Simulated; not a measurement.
# Calculations on Si$_{2}$H$_{4}$F

Part 1: Relaxation

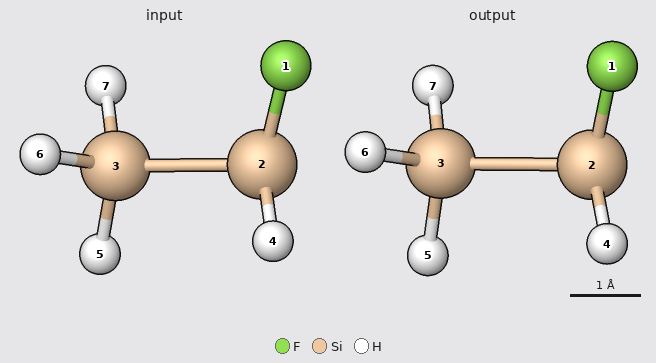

The structure of Si2H4F (multiplicity 2) (coarse preliminary run) before (left) and after (right) a relaxation, at one scale.

Style: ball-and-stick. Shown at a tilt.

Level of theory: UKS PBE-D4/def2-SVP. (force threshold 0.03 eV/Å; at most 250 steps)

What changed between the two?

Answer. The optimiser took 6 steps. The largest move after the best rigid fit is that of H4, 0.11 Å. By element the largest moves are H 0.11 Å, Si 0.07 Å, F 0.04 Å. Some distances before and after: Si2–H4 1.420 → 1.515 Å, Si2–Si3 2.294 → 2.356 Å, Si3–H7 1.550 → 1.504 Å, Si3–H6 1.484 → 1.508 Å. Among the angles between lasting bonds that change: F1–Si2–H4 111.7° → 107.3°, Si2–Si3–H5 110.4° → 106.8°, H5–Si3–H7 105.9° → 109.2°. The run took about 24 core-seconds on a shared host.

Part 2: Relaxation

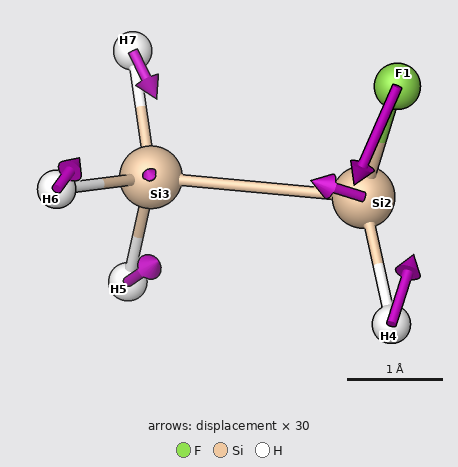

This is a relaxation of Si2H4F (multiplicity 2). The starting structure is drawn; purple arrows show the displacements, magnified 30 times. The two geometries are superimposed by the best rigid fit.

The picture is a ball-and-stick view, seen at a tilt.

All numbers below come from UKS PBE0-D4/def2-TZVP.

The input:
```yaml
crystal:
  periodic: [false, false, false]
  atoms:
    - {symbol: F, position_ang: [-0.422552, -2.026405, 1.307284]}
    - {symbol: Si, position_ang: [-0.281481, -1.378276, -0.205644]}
    - {symbol: Si, position_ang: [0.466399, 0.851295, -0.069489]}
    - {symbol: H, position_ang: [-1.633132, -1.505963, -0.877048]}
    - {symbol: H, position_ang: [0.554580, 1.366607, -1.481668]}
    - {symbol: H, position_ang: [-0.456704, 1.739551, 0.725806]}
    - {symbol: H, position_ang: [1.834191, 0.885092, 0.555060]}
basis:
  gaussian: {orbitals: def2-TZVP}
magnetization: {spin_polarized: true, initial_magnetization: 1}
hamiltonian: {xc: pbe0, dispersion: d4}
relax: {f_tol: 0.005, max_steps: 200}
```

Describe the change and its energy.

Answer. After 4 accepted moves (5 points after the start) the energy has fallen by 3.91 kJ/mol. The largest force component goes from 1.1 to 0.0033 eV/Å. The line search rejected the trial step at point 3 of the run, counted from 0. The atom that moves furthest after the best rigid fit is F1 (0.040 Å). Largest moves by element: F 0.040 Å, H 0.030 Å, Si 0.022 Å. Among the contacts that change: F1–Si2 1.652 → 1.610 Å, Si2–H4 1.515 → 1.493 Å, Si3–H7 1.504 → 1.485 Å, Si2–Si3 2.356 → 2.341 Å.

Part 3: Scan

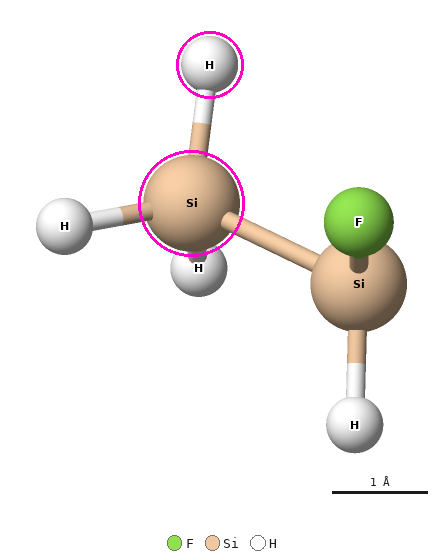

A scan of Si₂H₄F (multiplicity 2): the Si3–H7 distance is varied, with the rest of the molecule carried along rigidly. The picture shows the minimum geometry. The ringed atoms are those of the scanned coordinate. Style: ball-and-stick. Shown from a free direction.

Single-point energies from the program with B3LYP-D4, CCSD(T), PBE-D4, PBE0-D4, wB97M-V, r2SCAN-D4 in the def2-TZVPP basis, on geometries moved rigidly from the minimum at PBE0-D4/def2-TZVP. Coupled cluster with a frozen core. Energies are counted from the PBE0-D4/def2-TZVP minimum geometry at the same level.

Input
```yaml
crystal:
  periodic: [false, false, false]
  atoms:
    - {symbol: F, position_ang: [-0.435991, -2.004466, 1.276922]}
    - {symbol: Si, position_ang: [-0.284485, -1.361622, -0.191744]}
    - {symbol: Si, position_ang: [0.465682, 0.851964, -0.065023]}
    - {symbol: H, position_ang: [-1.606106, -1.516438, -0.869047]}
    - {symbol: H, position_ang: [0.541260, 1.352417, -1.463707]}
    - {symbol: H, position_ang: [-0.440119, 1.730828, 0.725008]}
    - {symbol: H, position_ang: [1.821060, 0.879217, 0.541893]}
basis:
  gaussian: {orbitals: def2-TZVPP}
magnetization: {spin_polarized: true, initial_magnetization: 1}
hamiltonian: {xc: {name: B3LYP}, dispersion: d4}
```

> What energies does the calculation give (the distance: 1.307, 1.359, 1.434, 1.485, 1.523, 1.621, 1.726, 1.838, 1.956, 2.079 Å)?

Energies in eV.

```tsv
distance (Å)	B3LYP-D4	CCSD(T)	PBE-D4	PBE0-D4	wB97M-V	r2SCAN-D4
1.307	0.350	0.356	0.395	0.371	0.338	0.365
1.359	0.157	0.161	0.189	0.171	0.149	0.168
1.434	0.020	0.021	0.033	0.025	0.016	0.024
1.485	0.000	0.000	0.000	0.000	0.000	0.000
1.523	0.015	0.015	0.006	0.012	0.018	0.013
1.621	0.144	0.147	0.112	0.136	0.158	0.137
1.726	0.378	0.389	0.325	0.371	0.409	0.371
1.838	0.676	0.713	0.607	0.681	0.745	0.686
1.956	1.037	1.089	0.950	1.053	1.136	1.056
2.079	1.438	1.487	1.328	1.464	1.559	1.457
```

With B3LYP-D4: of the computed points the lowest is at the distance 1.485 Å, 0.000 eV. The end points stand at 0.350 eV (1.307 Å) and 1.438 eV (2.079 Å). The curvature at the lowest point is about 18 eV/Å² (2.9 mdyn/Å). The well is steeper on the short side, as for any bond. At 2.079 Å the levels give PBE-D4 1.328 eV, B3LYP-D4 1.438 eV, r2SCAN-D4 1.457 eV, PBE0-D4 1.464 eV, CCSD(T) 1.487 eV, wB97M-V 1.559 eV. Closest to CCSD(T) there is PBE0-D4.
